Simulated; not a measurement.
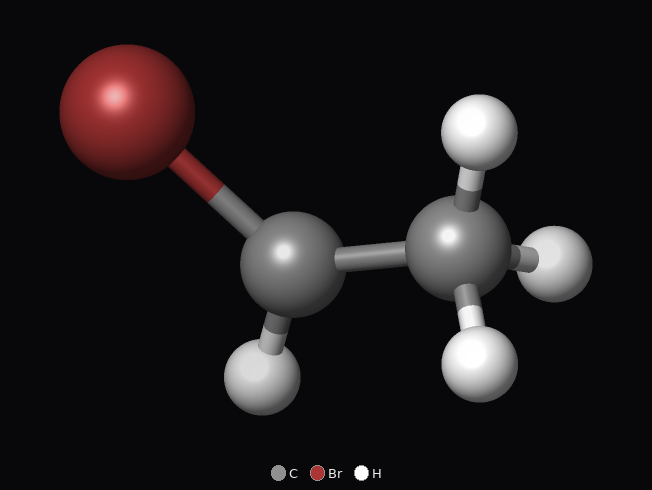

The picture comes from a calculation with the program.

The species has charge +1 and is a spin singlet.

Count the atoms of each element.

Answer. C2H4Br(+), 7 atoms: 2 carbon, 4 hydrogen and 1 bromine.

Count the bonded pairs by element.

Answer. 4 C–H, 1 C–C, 1 C–Br.

Describe its rings.

Answer. It has no ring.

How many sets of symmetry-equivalent atoms are there?

Answer. 6: 1 C, 1 C, 1 Br, 2 H, 1 H, 1 H.

The PBE0-D4/def2-TZVP relaxation behind this (7 atoms in its input) took 10 s (wall time) on 2 threads of Intel Xeon 6975P-C. The host was shared, so the time is rough. The program was a development build.
